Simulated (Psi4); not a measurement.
## SiH3: single-point calculation

System: SiH3, multiplicity 2.
Method: TPSSh/def2-SVP, UKS, dispersion D3(BJ) (Psi4 1.11).

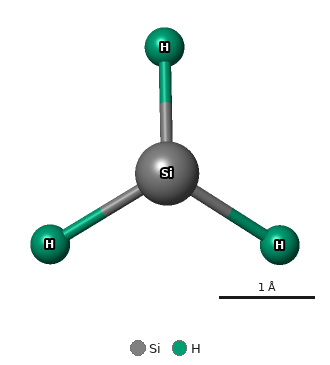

**Figure 1.** The structure (ball-and-stick view, seen on its broad side). Bond lengths as drawn: H–Si 1.49 Å.

## Input (job.in)
```
memory 1.6 GB

molecule geom {
  0 2
  Si     1.124000     1.651140     0.941090
  H      2.091010     1.722300    -0.187470
  H      1.875310     1.366450     2.193260
  H      0.452630     2.971990     1.075490
  symmetry c1
}

set {
  basis def2-SVP
  reference uks
}

energy('tpssh-d3bj')
```

Machine: 1 thread of AMD EPYC (Zen 5), 32 GiB of memory available, shared host.

Launch command:
```bash
psi4 -n 1 job.in job.out
```

## Output
```
Psi4 1.11 release

   => Loading Basis Set <=

    Name: DEF2-SVP
    Role: ORBITAL
    Keyword: BASIS

   => TPSSH-D3(BJ): Empirical Dispersion <=

        s6 =       1.000000
        s8 =       2.238200
        a1 =       0.452900
        a2 =       4.655000

         ---------------------------------------------------------
                                   SCF
                              UKS Reference
                        1 Threads,   1525 MiB Core
         ---------------------------------------------------------

  ==> Geometry <==

    Molecular point group: c1
    Full point group: C1

    Geometry (in Angstrom), charge = 0, multiplicity = 2:

       Center              X                  Y                   Z               Mass
    ------------   -----------------  -----------------  -----------------  -----------------
         SI          -0.034036411207    -0.035999043753    -0.008387921539    27.976926534650
         H            0.932973588793     0.035160956247    -1.136947921539     1.007825032230
         H            0.717273588793    -0.320689043753     1.243782078461     1.007825032230
         H           -0.705406411207     1.284850956247     0.126012078461     1.007825032230

  Running in c1 symmetry.

  Rotational constants: A =      4.59847  B =      4.58995  C =      2.86199 [cm^-1]
  Rotational constants: A = 137858.74778  B = 137603.37171  C =  85800.42427 [MHz]
  Nuclear repulsion =   15.595065861492763

  Charge       = 0
  Multiplicity = 2
  Electrons    = 17
  Nalpha       = 9
  Nbeta        = 8

  ==> Algorithm <==

  SCF Algorithm Type is DF.
  DIIS enabled.
  MOM disabled.
  Fractional occupation disabled.
  Guess Type is SAD.
  Energy threshold   = 1.00e-06
  Density threshold  = 1.00e-06
  Integral threshold = 1.00e-12

  ==> Primary Basis <==

  Basis Set: DEF2-SVP
    Blend: DEF2-SVP
    Number of shells: 17
    Number of basis functions: 33
    Number of Cartesian functions: 34
    Spherical Harmonics?: true
    Max angular momentum: 2

  ==> DFT Potential <==

   => LibXC <=

    Version 7.1.2

   => Composite Functional: TPSSH-D3BJ2B <=

    TPSSh-d3bj2b Hyb-GGA Exchange-Correlation Functional

    Deriv               =              1
    GGA                 =           TRUE
    Meta                =           TRUE

    Exchange Hybrid     =           TRUE
    MP2 Hybrid          =          FALSE

   => Exchange Functionals <=

    0.9000   Tao, Perdew, Staroverov & Scuseria

   => Exact (HF) Exchange <=

    0.1000               HF

   => Correlation Functionals <=

    1.0000   Tao, Perdew, Staroverov & Scuseria

   => LibXC Density Thresholds  <==

    XC_HYB_MGGA_XC_TPSSH:  1.00E-15

   => Molecular Quadrature <=

    Radial Scheme          =       TREUTLER
    Pruning Scheme         =           NONE
    Nuclear Scheme         =       TREUTLER

    Blocking Scheme        =         OCTREE
    BS radius alpha        =              1
    Pruning alpha          =              1
    Radial Points          =             75
    Spherical Points       =            302
    Total Points           =          87340
    Total Blocks           =            713
    Max Points             =            256
    Max Functions          =             33
    Weights Tolerance      =       1.00E-15

   => Loading Basis Set <=

    Name: (DEF2-SVP AUX)
    Role: JKFIT
    Keyword: DF_BASIS_SCF

  ==> Integral Setup <==

  DFHelper Memory: AOs need 0.002 GiB; user supplied 0.918 GiB.
  SCF_SUBTYPE=INCORE selected. In-core MEM_DF algorithm will be used.
  Using in-core AOs.

  ==> MemDFJK: Density-Fitted J/K Matrices <==

    J tasked:                   Yes
    K tasked:                   Yes
    wK tasked:                   No
    Memory [MiB]:               940
    Algorithm:                 Core
    Schwarz Cutoff:           1E-12
    Mask sparsity (%):       0.0000
    Fitting Condition:        1E-10

   => Auxiliary Basis Set <=

  Basis Set: (DEF2-SVP AUX)
    Blend: DEF2-UNIVERSAL-JKFIT
    Number of shells: 56
    Number of basis functions: 182
    Number of Cartesian functions: 215
    Spherical Harmonics?: true
    Max angular momentum: 4

  Cached 100.0% of DFT collocation blocks in 0.200 [GiB].

  Minimum eigenvalue in the overlap matrix is 1.9398862954E-02.
  Reciprocal condition number of the overlap matrix is 5.0308124441E-03.
    Using symmetric orthogonalization.

  ==> Pre-Iterations <==

  SCF Guess: Superposition of Atomic Densities via on-the-fly atomic UHF (no occupation information).

   -------------------------
    Irrep   Nso     Nmo
   -------------------------
     A         33      33
   -------------------------
    Total      33      33
   -------------------------

  ==> Iterations <==

                           Total Energy        Delta E     RMS |[F,P]|

   @DF-UKS iter SAD:  -290.81949108085826   -2.90819e+02   0.00000e+00
   @DF-UKS iter   1:  -291.13945978162877   -3.19969e-01   4.73382e-03 ADIIS/DIIS
   @DF-UKS iter   2:  -291.15679982051000   -1.73400e-02   2.37233e-03 ADIIS/DIIS
   @DF-UKS iter   3:  -291.16155255319063   -4.75273e-03   1.84566e-04 ADIIS/DIIS
   @DF-UKS iter   4:  -291.16158378839305   -3.12352e-05   5.12608e-05 DIIS
   @DF-UKS iter   5:  -291.16158623610073   -2.44771e-06   1.16354e-05 DIIS
   @DF-UKS iter   6:  -291.16158639452055   -1.58420e-07   1.47069e-06 DIIS
   @DF-UKS iter   7:  -291.16158639891006   -4.38951e-09   2.91519e-07 DIIS
  Energy and wave function converged.

  ==> Post-Iterations <==

   Electrons on quadrature grid:
      Nalpha   =    9.0000015449 ; deviation = 1.545e-06
      Nbeta    =    8.0000015351 ; deviation = 1.535e-06
      Ntotal   =   17.0000030800 ; deviation = 3.080e-06

   @Spin Contamination Metric:   1.971160817E-03
   @S^2 Expected:                7.500000000E-01
   @S^2 Observed:                7.519711608E-01
   @S   Expected:                5.000000000E-01
   @S   Observed:                5.000000000E-01

    Orbital Energies [Eh]
    ---------------------

    Alpha Occupied:

       1A    -65.985048     2A     -5.229848     3A     -3.584822
       4A     -3.579164     5A     -3.579158     6A     -0.525006
       7A     -0.346230     8A     -0.345998     9A     -0.223688

    Alpha Virtual:

      10A      0.032872    11A      0.033139    12A      0.070475
      13A      0.171382    14A      0.309443    15A      0.309556
      16A      0.361104    17A      0.401252    18A      0.401302
      19A      0.510564    20A      0.510769    21A      0.515468
      22A      0.633877    23A      0.910406    24A      0.910666
      25A      1.389295    26A      1.487381    27A      1.487657
      28A      1.659441    29A      1.739266    30A      1.739842
      31A      1.984455    32A      2.200858    33A      2.201412

    Beta Occupied:

       1A    -65.981811     2A     -5.225847     3A     -3.576592
       4A     -3.576587     5A     -3.575063     6A     -0.503623
       7A     -0.338842     8A     -0.338621

    Beta Virtual:

       9A     -0.121056    10A      0.056725    11A      0.057013
      12A      0.086625    13A      0.185188    14A      0.313891
      15A      0.313996    16A      0.406175    17A      0.437441
      18A      0.437540    19A      0.535286    20A      0.535516
      21A      0.544202    22A      0.666248    23A      0.940375
      24A      0.940632    25A      1.406958    26A      1.509869
      27A      1.510171    28A      1.680422    29A      1.759876
      30A      1.760442    31A      2.003582    32A      2.228028
      33A      2.228585

    Final Occupation by Irrep:
              A
    DOCC [     8 ]
    SOCC [     1 ]
    NA   [     9 ]
    NB   [     8 ]

  @DF-UKS Final Energy:  -291.16158639891006

   => Energetics <=

    Nuclear Repulsion Energy =             15.5950658614927633
    One-Electron Energy =                -433.4563771428708492
    Two-Electron Energy =                 146.5652436293137555
    DFT Exchange-Correlation Energy =     -19.8639319766958025
    Empirical Dispersion Energy =          -0.0015867701499052
    VV10 Nonlocal Energy =                  0.0000000000000000
    Total Energy =                       -291.1615863989101172

  UHF NO Occupations:
  HONO-2 :    7  A 1.9998610
  HONO-1 :    8  A 1.9992917
  HONO-0 :    9  A 1.0000000
  LUNO+0 :   10  A 0.0007083
  LUNO+1 :   11  A 0.0001390
  LUNO+2 :   12  A 0.0001379
  LUNO+3 :   13  A 0.0000003

Computation Completed

Properties will be evaluated at   0.000000,   0.000000,   0.000000 [a0]

Properties computed using the SCF density matrix

 Multipole Moments:

 ------------------------------------------------------------------------------------
     Multipole            Electronic (a.u.)      Nuclear  (a.u.)        Total (a.u.)
 ------------------------------------------------------------------------------------

 L = 1.  Multiply by 2.5417464519 to convert [e a0] to [Debye]
 Dipole X            :         -0.9361651            0.8850173           -0.0511478
 Dipole Y            :         -0.9895671            0.9360499           -0.0535173
 Dipole Z            :         -0.2298819            0.2181034           -0.0117785
 Magnitude           :                                                    0.0749595

 ------------------------------------------------------------------------------------

	total time  =          4 seconds =       0.07 minutes

    Psi4 run time: 0:00:04.50
```

## Key numbers

```json
{"quantity": "outcome", "value": "converged"}
{"quantity": "total energy", "value": "−291.161586 hartree"}
{"quantity": "dispersion energy", "value": "−0.001587 hartree"}
{"quantity": "basis functions", "value": "33"}
{"quantity": "⟨S²⟩", "value": "0.752"}
{"quantity": "dipole moment", "value": "0.19 D"}
{"quantity": "wall time", "value": "5.4 s"}
{"quantity": "peak memory", "value": "0.41 GiB"}
```
